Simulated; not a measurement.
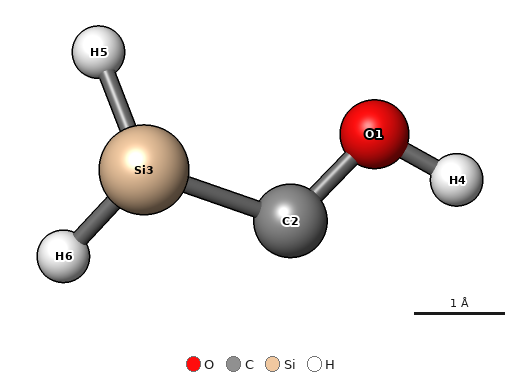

**Figure 1.** The structure (ball-and-stick view, seen on its broad side; atoms are numbered from 1 in the order of the input). Bond lengths as drawn: C–O 1.37 Å, C–Si 1.81 Å, H–O 1.05 Å and H–Si 1.40 to 1.53 Å.

# What a change does: single-point calculation on CH$_{3}$OSi

System: CH$_{3}$OSi, charge −1, SMILES O[C-]=[SiH2].
Method of the first run: RKS PBE0-D4/def2-TZVPD.

Text and figures count atoms from 1; the logs count them from 0 in places.

The input, the first run:
```yaml
crystal:
  periodic: [false, false, false]
  atoms:
    - { symbol: O, position_ang: [-0.477428, -1.325155, -0.786193] }
    - { symbol: C, position_ang: [-0.135749, -0.725001, 0.395998] }
    - { symbol: Si, position_ang: [0.722032, 0.86978, 0.284986] }
    - { symbol: H, position_ang: [-0.771167, -2.305015, -0.536289] }
    - { symbol: H, position_ang: [0.30299, 1.793923, -0.862793] }
    - { symbol: H, position_ang: [0.360515, 1.564256, 1.439799] }
total_charge: -1
basis:
  gaussian: { orbitals: def2-TZVPD }
hamiltonian:
  xc: pbe0
  dispersion: d4
output:
  forces: true
```

Command:
```bash
dft run input.yaml --threads 1 --pin off --max-ram 2560MiB --backend cpu --events-out ev --progress --plain --runs-dir out
```

Hardware: 1 thread of AMD EPYC (Zen 3), 32 GiB of memory available, shared host.

Output (the first run):
```
Engine: dft, x86_64-unknown-linux-gnu
Functional definition: PBE0
  parameter a = 0.25
  parameter kappa = 0.804
  parameter beta = 0.06672455060314922
  exchange = (1 - a)*pbe_x(kappa = kappa, mu = beta*pi^2/3) + a*exact_x
  correlation = pbe_c(beta = beta)
807 factors; their error is unknown
mean field evaluation 1: about -10999.8894 eV, gradient 2.6e1 eV
mean field evaluation 2: about -10997.7944 eV, gradient 4.4e1 eV
mean field evaluation 4: about -11001.9148 eV, gradient 5.7e0 eV
mean field evaluation 8: about -11002.0277 eV, gradient 2.8e-1 eV
mean field evaluation 16: about -11002.0278 eV, gradient 7.6e-5 eV
mean field -11002.02779153 eV, -404.3170638964 hartree, gradient 7.6e-5 eV, S^2 0.000000; 0 other end points of the search recorded, 0 dependent functions left out
the calculation of the forces begins
reference -11002.02782721 eV, -404.3170652077 hartree; 16, 16 occupied and 131, 131 virtual orbitals, 807 factors
Total energy: -11002.12955708 eV, -404.3208037114 hartree
Atom 0 at    -0.477428    -1.325155    -0.786193 Å, force    -0.901069    -3.072062     1.045477 eV/Å
Atom 1 at    -0.135749    -0.725001     0.395998 Å, force     0.031046    -0.003247    -0.165488 eV/Å
Atom 2 at     0.722032     0.869780     0.284986 Å, force     0.515660    -1.119917    -1.869368 eV/Å
Atom 3 at    -0.771167    -2.305015    -0.536289 Å, force     0.900571     3.070473    -0.884874 eV/Å
Atom 4 at     0.302990     1.793923    -0.862793 Å, force     0.028282    -0.002885    -0.025638 eV/Å
Atom 5 at     0.360515     1.564256     1.439799 Å, force    -0.574490     1.127638     1.899890 eV/Å
Dipole moment:    -0.353694    -0.437350    -0.385923 e Å
```

For the second run the input was changed thus:
```diff
-    - { symbol: O, position_ang: [-0.477428, -1.325155, -0.786193] }
-    - { symbol: C, position_ang: [-0.135749, -0.725001, 0.395998] }
-    - { symbol: Si, position_ang: [0.722032, 0.86978, 0.284986] }
-    - { symbol: H, position_ang: [-0.771167, -2.305015, -0.536289] }
-    - { symbol: H, position_ang: [0.30299, 1.793923, -0.862793] }
-    - { symbol: H, position_ang: [0.360515, 1.564256, 1.439799] }
+    - { symbol: O, position_ang: [-0.480516, -1.335469, -0.783239] }
+    - { symbol: C, position_ang: [-0.135637, -0.724994, 0.39575] }
+    - { symbol: Si, position_ang: [0.722455, 0.868837, 0.283403] }
+    - { symbol: H, position_ang: [-0.722639, -2.141786, -0.580326] }
+    - { symbol: H, position_ang: [0.303868, 1.793911, -0.863671] }
+    - { symbol: H, position_ang: [0.347011, 1.590933, 1.484884] }
```

Predict how the results change.

With the same method and basis, the second run lies 0.31 kcal/mol higher. The largest force goes from 3.368 to 6.687 eV/Å.

Output (the second run):
```
Engine: dft, x86_64-unknown-linux-gnu
Functional definition: PBE0
  parameter a = 0.25
  parameter kappa = 0.804
  parameter beta = 0.06672455060314922
  exchange = (1 - a)*pbe_x(kappa = kappa, mu = beta*pi^2/3) + a*exact_x
  correlation = pbe_c(beta = beta)
807 factors; their error is unknown
mean field evaluation 1: about -11000.7482 eV, gradient 1.8e1 eV
mean field evaluation 2: about -11000.5207 eV, gradient 2.4e1 eV
mean field evaluation 4: about -11001.9691 eV, gradient 3.4e0 eV
mean field evaluation 8: about -11002.0057 eV, gradient 3.5e-2 eV
mean field evaluation 16: about -11002.0144 eV, gradient 8.4e-5 eV
mean field -11002.01435569 eV, -404.3165701383 hartree, gradient 8.4e-5 eV, S^2 0.000000; 0 other end points of the search recorded, 0 dependent functions left out
the calculation of the forces begins
reference -11002.01439158 eV, -404.3165714573 hartree; 16, 16 occupied and 131, 131 virtual orbitals, 807 factors
Total energy: -11002.11603833 eV, -404.3203069065 hartree
Atom 0 at    -0.480516    -1.335469    -0.783239 Å, force     1.870417     6.206490    -1.628993 eV/Å
Atom 1 at    -0.135637    -0.724994     0.395750 Å, force     0.046179     0.044638    -0.013878 eV/Å
Atom 2 at     0.722455     0.868837     0.283403 Å, force     0.167989    -0.508645    -0.793384 eV/Å
Atom 3 at    -0.722639    -2.141786    -0.580326 Å, force    -1.874831    -6.214655     1.607886 eV/Å
Atom 4 at     0.303868     1.793911    -0.863671 Å, force     0.017141    -0.021035    -0.004616 eV/Å
Atom 5 at     0.347011     1.590933     1.484884 Å, force    -0.226895     0.493208     0.832985 eV/Å
Dipole moment:    -0.328285    -0.393797    -0.415802 e Å
```

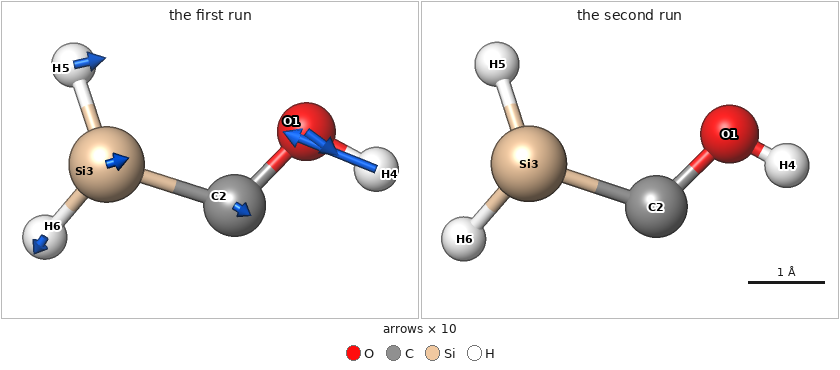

**Figure 2.** The two input geometries at one scale (ball-and-stick view, seen on its broad side). The blue arrows on the first give the shifts of the atoms after the best rigid fit, magnified 10 times. The atom that moves furthest after the best rigid fit is H4 (0.13 Å). By element the largest moves are H 0.13 Å, O 0.05 Å, Si 0.03 Å, C 0.03 Å. Among the contacts that change: O1–H4 1.053 → 0.866 Å, Si3–H6 1.395 → 1.451 Å.

The two runs side by side:

```tsv
quantity	the first run	the second run
outcome	converged	converged
total energy (hartree)	−404.320804	−404.320307
largest force (eV/Å)	3.368	6.687
basis functions	147	147
wall time (shared host)	4.6 s	3.5 s
```
